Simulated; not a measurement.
## Quasiparticle gap of MoSi2N4/MoSi2N4 (MoSi2N4 type multilayer)

How far does one-shot GW move the PBEsol gap of MoSi2N4/MoSi2N4 (MoSi2N4 type multilayer)?

Program: an electronic-structure code. Level of theory: PBEsol, then G0W0 on it, plane waves, PAW. Results are calculated unless marked as measured.

**1. The structure**

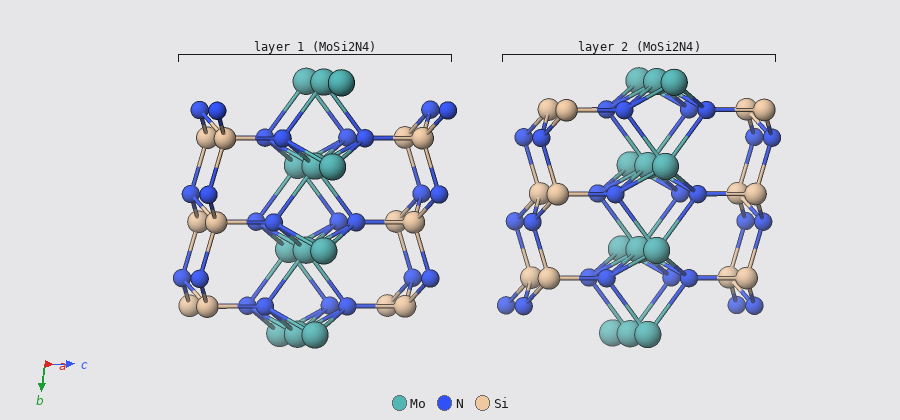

The cell as given, from the side, with the c axis across the page (molybdenum teal, nitrogen blue, silicon light orange). 2×3×1 cells are drawn. Bonds to atoms that aren't drawn are left out. Some periodic images of atoms are drawn too.

The cell holds 14 atoms: 2 Mo, 8 N and 4 Si. Its edges and angles: a = 2.910 Å, b = 2.910 Å, c = 61.400 Å, α = 90.0°, β = 90.0°, γ = 120.0°. Regions: layer 1 (MoSi2N4), 7 atoms (1 Mo, 4 N and 2 Si); layer 2 (MoSi2N4), 7 atoms (1 Mo, 4 N and 2 Si). Vacuum lies along c.

Coordinates:

```cif
data_structure
_symmetry_space_group_name_H-M 'P 1'
_symmetry_Int_Tables_number 1
_cell_length_a 2.9100
_cell_length_b 2.9100
_cell_length_c 61.4000
_cell_angle_alpha 90.000
_cell_angle_beta 90.000
_cell_angle_gamma 120.000
_cell_volume 450.28
loop_
_atom_site_label
_atom_site_type_symbol
_atom_site_fract_x
_atom_site_fract_y
_atom_site_fract_z
_atom_site_occupancy
Mo1 Mo 0.00000 0.00000 0.41775 1
N2 N 0.33333 0.66667 0.43811 1
N3 N 0.33333 0.66667 0.39739 1
Si4 Si 0.33333 0.66667 0.46661 1
Si5 Si 0.33333 0.66667 0.36889 1
N6 N 0.66667 0.33333 0.47476 1
N7 N 0.66667 0.33333 0.36075 1
Mo8 Mo 0.00000 0.00000 0.58225 1
N9 N 0.66667 0.33333 0.60261 1
N10 N 0.66667 0.33333 0.56189 1
Si11 Si 0.66667 0.33333 0.63111 1
Si12 Si 0.66667 0.33333 0.53339 1
N13 N 0.33333 0.66667 0.63925 1
N14 N 0.33333 0.66667 0.52524 1
```

The start is a generated structure, not a measured one. At the settings of the band run the largest force is still 0.09 eV/Å. The default PAW set here is soft_2. Its files were made with PBE. The Coulomb interaction is cut off across the vacuum.

**2. Relaxing the structure**

The structure is relaxed first.

This step: DFT, PBEsol-D3(BJ), plane waves, PAW.

input.yaml

```yaml
crystal:
  lattice:
    - [2.91, 0.0, 0.0]
    - [-1.455, 2.520133925, 0.0]
    - [0.0, 0.0, 61.4]
  atoms:
    - { symbol: Mo, position: [0.0, 0.0, 0.417752443] }
    - { symbol: "N", position: [0.3333333333, 0.6666666667, 0.4381107492] }
    - { symbol: "N", position: [0.3333333333, 0.6666666667, 0.3973941368] }
    - { symbol: Si, position: [0.3333333333, 0.6666666667, 0.4666123779] }
    - { symbol: Si, position: [0.3333333333, 0.6666666667, 0.3688925081] }
    - { symbol: "N", position: [0.6666666667, 0.3333333333, 0.4747557003] }
    - { symbol: "N", position: [0.6666666667, 0.3333333333, 0.3607491857] }
    - { symbol: Mo, position: [0.0, 0.0, 0.582247557] }
    - { symbol: "N", position: [0.6666666667, 0.3333333333, 0.6026058632] }
    - { symbol: "N", position: [0.6666666667, 0.3333333333, 0.5618892508] }
    - { symbol: Si, position: [0.6666666667, 0.3333333333, 0.6311074919] }
    - { symbol: Si, position: [0.6666666667, 0.3333333333, 0.5333876221] }
    - { symbol: "N", position: [0.3333333333, 0.6666666667, 0.6392508143] }
    - { symbol: "N", position: [0.3333333333, 0.6666666667, 0.5252442997] }
  periodic: [true, true, false]
kpoints:
  mp_grid: { grid: [9, 9, 1] }
hamiltonian:
  xc: pbesol
  dispersion: d3bj
scf:
  occupations: { method: fermi_dirac, width: 0.02 }
relax:
  f_tol: 0.01
  max_steps: 100
  cell: {}
output:
  write_density: true
  write_potential: true
  elf: true
  volumetric_format: npy
```

On the command line:

```bash
> dft run input.yaml --threads 4 --pin off --max-ram 17510MiB --backend cpu --events-out ev --progress --plain --runs-dir out
```

Numbers of over 12 decimals in the logs are rounded to 6 here.

The program printed:

```text
Engine: dft, aarch64-unknown-linux-gnu
Pseudopotentials: kind: paw
Pseudopotential: Mo, paw, valence charge 14, recommended cutoff 420 eV (normal), Mo.paw
Pseudopotential: N, paw, valence charge 5, recommended cutoff 420 eV (normal), N.paw
Pseudopotential: Si, paw, valence charge 4, recommended cutoff 420 eV (normal), Si.paw
Functional definition: PBEsol
  exchange = pbesol_x
  correlation = pbesol_c
Crystal: 14 atoms, lattice volume = 450.282 Å³
Basis set: ecut = 420 eV, 8761 PW (Γ), exchange–correlation on 40×40×864 points (8 copies of the dense FFT grid, shifted against one another)
Bands: 56, of which v1, the nominal top of the filled ones, is band 42 counted from 1 (41 counted from 0)
Symmetry: 12 space group operations
Space group: P-3m1 (ITA 164), of the structure as read, at distance tolerance 7.7e-5 Å
k-points: 12 of 81
Non-local potential: Mo, projectors of the file, l = 0: 3, l = 1: 2, l = 2: 2, l = 3: 1
Non-local potential: N, projectors of the file, l = 0: 2, l = 1: 2, l = 2: 1
Non-local potential: Si, projectors of the file, l = 0: 2, l = 1: 2, l = 2: 2
PAW form: soft (Blöchl's): semilocal exchange-correlation on the pseudo side does not see the compensation charge
PAW frozen core: Mo, regenerated for the run's functional, and the local potential with it (the file was generated under x = pbe(κ = 0.804, μ = 0.219515), c = pbe(β = 0.066725))
PAW frozen core: N, regenerated for the run's functional, and the local potential with it (the file was generated under x = pbe(κ = 0.804, μ = 0.219515), c = pbe(β = 0.066725))
PAW frozen core: Si, regenerated for the run's functional, and the local potential with it (the file was generated under x = pbe(κ = 0.804, μ = 0.219515), c = pbe(β = 0.066725))
PAW one-centre angular grid: Mo, 590 points (default); XC on 64 Gauss nodes
PAW one-centre angular grid: N, 110 points (default); XC on 64 Gauss nodes
PAW one-centre angular grid: Si, 110 points (default); XC on 64 Gauss nodes
Initial density: superposition of atomic densities (neutral atoms: chi_scale 0, normalization atom), corrected by the library's trained network
Initial wavefunctions: pseudopotential atomic-orbital guess
Functional: x = pbesol(κ = 0.804, μ = 0.123457), c = pbesol(β = 0.046)
SCF iter   1: F=—  HF=-15326.883709 eV  |F-HF|=—  |Δ(HF+E_count)|=         —  Δρ=7.41e-3  dr2=2.15e-1  ethr=1.77e-3  ⟨swp⟩=14.2  Hψ=5215  notcnv=0  defer=11
preconditioner: auto → Resta (q_TF=auto, 2.062 Å⁻¹)  ε∞=2.5  [insulator: Δε(μ)=1.726 eV  Ē_g=11.650 eV  σ=0.020 eV  W_gap=1.00  n_scr=40 (ndim 8)  ℏωp=14.4 eV  f_vac=0.669  D(μ)=0.00/eV (n_scr^D=0)  ε∞_Penn≈2.5  vacuum switching on, ρ_ref=9.8e-3 e/Å³]
SCF iter   2: F=—  HF=-15326.842860 eV  |F-HF|=—  |Δ(HF+E_count)|=   4.08e-2  Δρ=2.94e-3  dr2=5.75e-2  ethr=2.56e-4  ⟨swp⟩=3.2  Hψ=1635  notcnv=0  defer=88
SCF iter   3: F=—  HF=-15326.839540 eV  |F-HF|=—  |Δ(HF+E_count)|=   3.32e-3  Δρ=1.75e-3  dr2=2.01e-2  ethr=6.84e-5  ⟨swp⟩=3.5  Hψ=1314  notcnv=0  defer=88
SCF iter   4: F=—  HF=-15326.838632 eV  |F-HF|=—  |Δ(HF+E_count)|=   9.08e-4  Δρ=9.84e-4  dr2=3.57e-3  ethr=2.39e-5  ⟨swp⟩=2.8  Hψ=1016  notcnv=0  defer=88
SCF iter   5: F=—  HF=-15326.839426 eV  |F-HF|=—  |Δ(HF+E_count)|=   7.94e-4  Δρ=4.49e-4  dr2=2.68e-3  ethr=4.25e-6  ⟨swp⟩=3.1  Hψ=1327  notcnv=0  defer=88
SCF iter   6: F=—  HF=-15326.839259 eV  |F-HF|=—  |Δ(HF+E_count)|=   1.66e-4  Δρ=9.45e-5  dr2=8.04e-5  ethr=3.19e-6  ⟨swp⟩=2.6  Hψ=831  notcnv=0  defer=88
SCF iter   7: F=—  HF=-15326.839601 eV  |F-HF|=—  |Δ(HF+E_count)|=   3.42e-4  Δρ=6.32e-5  dr2=1.85e-5  ethr=9.57e-8  ⟨swp⟩=3.3  Hψ=1566  notcnv=0  defer=88
SCF iter   8: F=—  HF=-15326.839600 eV  |F-HF|=—  |Δ(HF+E_count)|=   9.80e-7  Δρ=1.99e-5  dr2=3.57e-6  ethr=2.20e-8  ⟨swp⟩=3.0  Hψ=1257  notcnv=0  defer=88
SCF iter   9: F=—  HF=-15326.839601 eV  |F-HF|=—  |Δ(HF+E_count)|=   1.42e-7  Δρ=5.30e-6  dr2=1.27e-7  ethr=4.26e-9  ⟨swp⟩=3.2  Hψ=1252  notcnv=0  defer=88
SCF iter  10: F=-15326.839601 eV  HF=-15326.839601 eV  |F-HF|=5.67e-9  |Δ(HF+E_count)|=   5.47e-8  Δρ=1.69e-6  dr2=1.65e-8  ethr=1.19e-10  ⟨swp⟩=15.9  Hψ=7016  notcnv=0
SCF 1 converged in 10 iterations: F = -15326.839601 eV  dr2 = 1.65e-8
  greatest PAW one-centre occupation: 0.999 electrons in one spin orbital (limit 2), on the Mo atom at site 7 (counted from 0), in its partial waves of l = 0
relax step   1: F+E_penalty+E_count = -15326.83960065 eV  Δ(F+E_penalty+E_count) = +0.000e0 eV  max|allowed force component| = 3.483e-1 eV/Å  Δτ_max = 0.0000 Å  P = -17.928 N/m  Ω = 450.282 Å³  fix = [c, alpha, beta]  reactions: c +0.000 N/m  (10 SCF iters, dr2 threshold 1.00e-7 eV, accepted)
[... from here on, the SCF cycles and remarks between the steps are left out ...]
relax step   2: F+E_penalty+E_count = -15326.99441518 eV  Δ(F+E_penalty+E_count) = -1.548e-1 eV  max|allowed force component| = 2.571e-1 eV/Å  Δτ_max = 0.1946 Å  P = -4.287 N/m  Ω = 442.829 Å³  energy of the carried Pulay correction = +7.525e-3 eV  fix = [c, alpha, beta]  reactions: c -0.000 N/m  (9 SCF iters, dr2 threshold 1.40e-6 eV, accepted)
[...]
relax step   6: F+E_penalty+E_count = -15327.01344402 eV  Δ(F+E_penalty+E_count) = +4.873e-6 eV  max|allowed force component| = 1.714e-3 eV/Å  Δτ_max = 0.0032 Å  P = -0.000 N/m  Ω = 440.933 Å³  energy of the carried Pulay correction = +9.460e-3 eV  fix = [c, alpha, beta]  reactions: c -0.000 N/m  (7 SCF iters, dr2 threshold 1.01e-7 eV, accepted)
relax step   7: F+E_penalty+E_count = -15327.00503683 eV  Δ(F+E_penalty+E_count) = +8.407e-3 eV  max|allowed force component| = 1.584e-3 eV/Å  Δτ_max = 0.0000 Å  P = -0.246 N/m  Ω = 440.933 Å³  fix = [c, alpha, beta]  reactions: c -0.000 N/m  stress off target by 2.46e-1 N/m on what of the cell is left free  SCF on the basis re-selected at this cell (its energy is not comparable with the rows above)  (8 SCF iters)
relax step   8: F+E_penalty+E_count = -15327.00520353 eV  Δ(F+E_penalty+E_count) = -1.667e-4 eV  max|allowed force component| = 1.707e-4 eV/Å  Δτ_max = 0.0009 Å  P = -0.003 N/m  Ω = 440.788 Å³  energy of the carried Pulay correction = +1.463e-4 eV  fix = [c, alpha, beta]  reactions: c -0.000 N/m  (6 SCF iters, dr2 threshold 2.06e-8 eV, accepted)
relax step   9: F+E_penalty+E_count = -15327.00499263 eV  Δ(F+E_penalty+E_count) = +2.109e-4 eV  max|allowed force component| = 1.775e-4 eV/Å  Δτ_max = 0.0000 Å  P = -0.006 N/m  Ω = 440.788 Å³  fix = [c, alpha, beta]  reactions: c -0.000 N/m  stress off target by 5.97e-3 N/m on what of the cell is left free  SCF on the basis re-selected at this cell (its energy is not comparable with the rows above)  (7 SCF iters)
basis re-selected at this cell: Δ(F+E_penalty+E_count) = +2.109e-4 eV, ΔP = -0.003 N/m vs the last step (what re-selecting the basis moved, of the pressure what is left beyond the Pulay correction that the steps carried, after the strain that the cell walked since its last selection, with what the two solves' SCF thresholds leave and, on support functions, any second-order correction that the steps lacked; it is no m [...]
WARN: The output density's exchange-correlation potential varies sharply where the density is thin. Do not read a vacuum level from v_tot or v_xc, or from such a field of the output density. On a cell that repeats whose density bears no net charge and no dipole along the vacuum's axis use v_es (v_loc + v_h of the components); under efield.dipole_correction with no amplitude use v_es + v_field, which holds any externa [...]
SCF converged after 7 iterations
Free energy (F): -15327.004993 eV
Harris-Foulkes:  -15327.004993 eV  (|F-HF|=4.64e-10)
Internal energy: -15327.004993 eV  (E = F + TS)
E sigma→0 (E₀):  -15327.004993 eV
Fermi energy:    -4.497585 eV
--- Per-component energies (eV) ---
  E_band       = -1638.753342
  E_kinetic    = 2133.407200
  E_local      = -825466.804606  (includes V_loc(G=0)·N_el)
  E_nonlocal   = 749.654196
  E_hartree    = 411334.826446
  E_xc         = -1072.610733
  E_vxc        = -1269.489681  (∫ρ·V_xc dr)
  E_paw        = -9265.060668  (= ΣΔE_a)
  E_vpaw       = -455.174235  (= ΣTr[D̂ρ^β])
  E_aug_tail   = 0.000948  (compensation charges beyond the density's cutoff)
  E_ewald      = 406262.050349
  E_disp       = -3.237756  (pairwise vdW)
  E_core_change = 0.769632  (= ΣΔE_core)
  E_smearing   = -0.000000  (= −TS)
  E_closure    = -0.000000  (closes the sum)
  Σ components = -15327.004993   (vs F -15327.004993, Δ=0.00e0)
--- Forces (eV/Å), atoms counted from 1 ---
  atom   1  Mo    -0.00000000    -0.00000000     0.00017748
  atom   2  N      0.00000000    -0.00000000     0.00004979
  atom   3  N      0.00000000    -0.00000000    -0.00006847
  atom   4  Si     0.00000000    -0.00000000     0.00012478
  atom   5  Si     0.00000000    -0.00000000     0.00003060
  atom   6  N     -0.00000000     0.00000000     0.00007479
  atom   7  N     -0.00000000     0.00000000     0.00014088
  atom   8  Mo     0.00000000     0.00000000    -0.00017748
  atom   9  N      0.00000000     0.00000000     0.00006847
  atom  10  N      0.00000000     0.00000000    -0.00004979
  atom  11  Si     0.00000000     0.00000000    -0.00003060
  atom  12  Si     0.00000000     0.00000000    -0.00012478
  atom  13  N     -0.00000000    -0.00000000    -0.00014088
  atom  14  N      0.00000000    -0.00000000    -0.00007479
  max |Σ_I F_I| component: 1.85e-17 eV/Å
--- 2D stress c σ (N/m, compression-positive) ---
       -0.005973       0.000000      -0.000000
        0.000000      -0.005973      -0.000000
       -0.000000      -0.000000      -0.000000
  P = ½ c Tr σ = -0.0060 N/m
--- Band table (eV; the first three rows and the last of 12) ---
  k-point 0: bands = [... 38 lower, -8.0150, -7.3613, -5.4450, -5.3225, -2.5575, -2.5575, -2.5563, -2.5563, ... 10 higher]
  k-point 1: bands = [... 38 lower, -7.6962, -7.3303, -5.6958, -5.6434, -2.7540, -2.6731, -2.6016, -2.6012, ... 10 higher]
  k-point 2: bands = [... 38 lower, -7.8523, -7.4520, -6.4376, -6.4165, -2.6835, -2.6606, -2.6586, -2.5783, ... 10 higher]
  k-point 11: bands = [... 38 lower, -7.7411, -7.7411, -5.7880, -5.7880, -3.6450, -3.6450, -1.2095, -1.2095, ... 10 higher]
  ° read free of the cell's end (the report's vacuum.weakly_bound_levels)
--- Relaxed structure (7 steps of the walk, 7 accepted, 2 SCFs on fresh bases) ---
  F+E_penalty+E_count = -15327.00499263 eV   max|allowed force component| = 1.775e-4 eV/Å   (the final SCF, on the basis selected at the relaxed cell)
  cell:  # Å, volume = 440.7882 Å³
    - [2.879158, 0.0, 0]
    - [-1.439579, 2.493424, 0]
    - [0, 0, 61.4]
  atoms:
    - { symbol: Mo, position: [0, 0, 0.421683] }
    - { symbol: N, position: [0.333333, 0.666667, 0.441757] }
    - { symbol: N, position: [0.333333, 0.666667, 0.401593] }
    - { symbol: Si, position: [0.333333, 0.666667, 0.469991] }
    - { symbol: Si, position: [0.333333, 0.666667, 0.373333] }
    - { symbol: N, position: [0.666667, 0.333333, 0.478146] }
    - { symbol: N, position: [0.666667, 0.333333, 0.365006] }
    - { symbol: Mo, position: [0, 0, 0.578317] }
    - { symbol: N, position: [0.666667, 0.333333, 0.598407] }
    - { symbol: N, position: [0.666667, 0.333333, 0.558243] }
    - { symbol: Si, position: [0.666667, 0.333333, 0.626667] }
    - { symbol: Si, position: [0.666667, 0.333333, 0.530009] }
    - { symbol: N, position: [0.333333, 0.666667, 0.634994] }
    - { symbol: N, position: [0.333333, 0.666667, 0.521854] }
```

Wall time 73 s (4 threads of Arm Neoverse V1, shared host); peak memory 1.2 GiB.

Relaxation path:

```tsv
step	energy less that of the first step (eV)	largest force component (eV/Å)	volume (Å³)
1	0.0000	0.3483	450.28
2	-0.1548	0.2571	442.83
3	-0.1693	0.1976	440.16
4	-0.1736	0.0778	440.71
5	-0.1738	0.0402	440.85
6	-0.1738	0.0017	440.93
7*	-0.1654	0.0016	440.93
8	-0.1656	0.0002	440.79
9*	-0.1654	0.0002	440.79
```

Relaxation steps marked * repeat the geometry before them on a plane-wave basis chosen anew for their cell, so energy and pressure can jump there.

The run keeps the 12 symmetry operations that it works with, so distortions that break them were not tested.

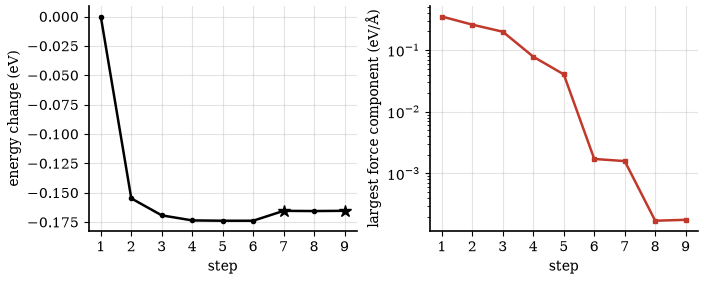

Energy and largest force along the relaxation. Stars mark steps on a basis chosen anew.

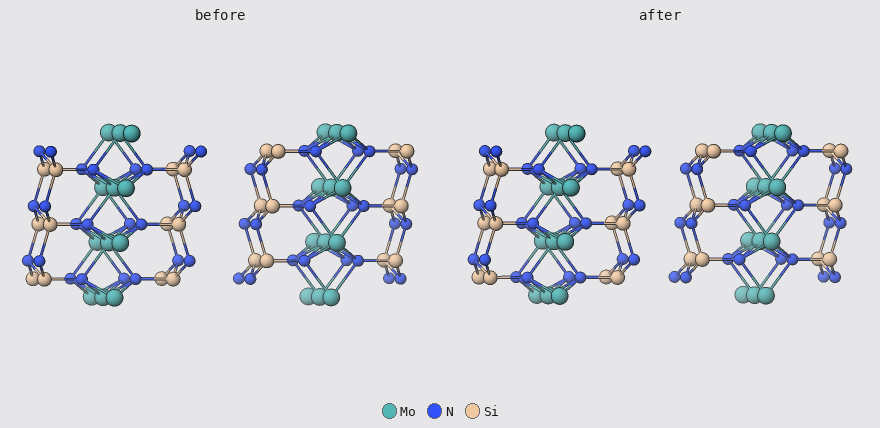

The structure before and after the relaxation, drawn at the same scale. Bonds to atoms that aren't drawn are left out.

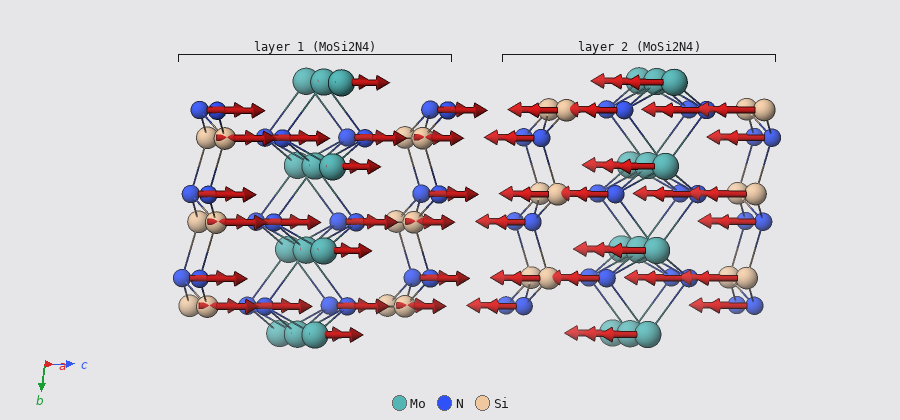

Displacements in the relaxation, exaggerated, measured against the changing cell; the longest in the cell stands for 0.27 Å. Bonds to atoms that aren't drawn are left out. 2×3×1 cells are drawn. Some periodic images of atoms are drawn too.

```tsv
cell as run	before	after	change
a (Å)	2.910	2.879	-1.1 %
b (Å)	2.910	2.879	-1.1 %
```

The atoms that moved most (Å, along periodic axes as changes of fractional coordinates times the final cell, across vacuum about the mean position):

```tsv
atom	dx	dy	dz	length
Si11	0.000	0.000	-0.273	0.273
Si5	0.000	0.000	0.273	0.273
N13	0.000	0.000	-0.261	0.261
N7	0.000	0.000	0.261	0.261
N3	0.000	0.000	0.258	0.258
N9	0.000	0.000	-0.258	0.258
Mo1	0.000	0.000	0.241	0.241
Mo8	0.000	0.000	-0.241	0.241
```

Final coordinates:

```xyz
14
Lattice="2.8792 0.0000 0.0000 -1.4396 2.4934 0.0000 0.0000 0.0000 61.4000" Properties=species:S:1:pos:R:3
Mo    0.0000    0.0000   25.8914
N     0.0000    1.6623   27.1239
N     0.0000    1.6623   24.6578
Si    0.0000    1.6623   28.8574
Si    0.0000    1.6623   22.9226
N     1.4396    0.8311   29.3581
N     1.4396    0.8311   22.4114
Mo    0.0000    0.0000   35.5086
N     1.4396    0.8311   36.7422
N     1.4396    0.8311   34.2761
Si    1.4396    0.8311   38.4774
Si    1.4396    0.8311   32.5426
N     0.0000    1.6623   38.9886
N     0.0000    1.6623   32.0419
```

The program's warnings for this run: xc potential rough in thin density.

(Continued in part 2 of 3.)

[Paths, hosts, dates, memory and timing lines, banners, echoed tables and standing remarks are left out of the program output.]

[Logs are printed without paths, hosts, clocks, repeated set-up lines and the standing remarks that a program may print on its own settings, such as how far it seeks lower states.]

[Runs of the session that timed out or met a known fault of the program may be left out.]

[Cells called generated may have been cut or substituted from an entry of the Crystallography Open Database or the Materials Project.]

[Hosts, paths, dates, database ids (printed as entryN), source tags and the programs' standing remarks are cut or masked in the printed files.]
